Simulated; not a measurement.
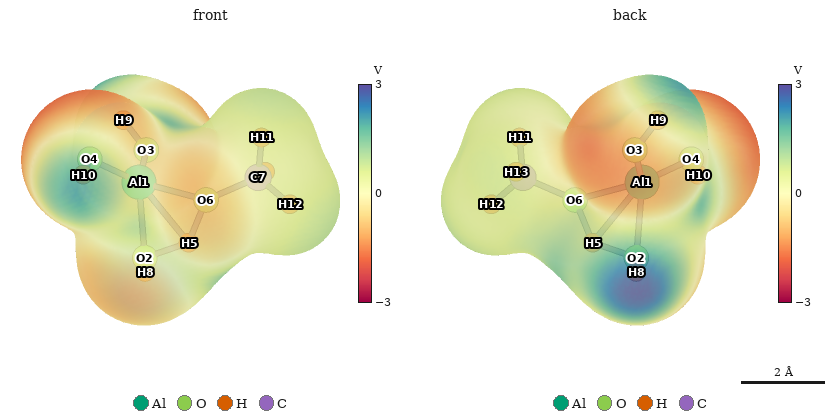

The picture shows: CH₇AlO₄. The electrostatic potential painted on the density surface at 0.002 e/bohr³, seen from the front and from behind; red is negative and blue positive.

A transition-state structure; geometry: PBE0-D4/def2-TZVP.

Level of theory: RKS PBE0-D4/def2-TZVPP.

Input

```
crystal:
  periodic: [false, false, false]
  atoms:
    - {symbol: Al, position_ang: [-0.397252, -0.691691, 0.628847]}
    - {symbol: O, position_ang: [1.390006, -1.211545, 0.539238]}
    - {symbol: O, position_ang: [-1.268102, -1.415457, -0.645213]}
    - {symbol: O, position_ang: [-1.116699, -0.635638, 2.164540]}
    - {symbol: H, position_ang: [1.338726, -0.101447, 0.070862]}
    - {symbol: O, position_ang: [0.493249, 0.807354, 0.049995]}
    - {symbol: C, position_ang: [0.243217, 1.626985, -1.069241]}
    - {symbol: H, position_ang: [1.630554, -1.911283, -0.070505]}
    - {symbol: H, position_ang: [-2.134295, -1.792452, -0.508077]}
    - {symbol: H, position_ang: [-0.701106, -0.242395, 2.927980]}
    - {symbol: H, position_ang: [-0.623662, 2.261923, -0.870331]}
    - {symbol: H, position_ang: [1.106789, 2.271217, -1.250749]}
    - {symbol: H, position_ang: [0.038673, 1.034429, -1.967047]}
basis:
  gaussian: {orbitals: def2-TZVPP}
hamiltonian: {xc: pbe0, dispersion: d4}
output: {orbitals: {seedname: orbitals}}
```

Launched as:

```sh
dft run in.yaml --threads 8 --pin off --events-out ev --progress --plain --max-ram 19148MiB
```

Describe the electrostatic potential map.

The most negative region (about −1.8 V) lies over O4, the most positive (about +2.7 V) over H8. O4 is a likely acceptor of a hydrogen bond.

Time and hardware: the PBE0-D4/def2-TZVPP run behind this (13 atoms in its input) needed 2 s (wall time) on 8 threads of Arm Neoverse V2. The host was shared, so the time is rough. The program was a development build.
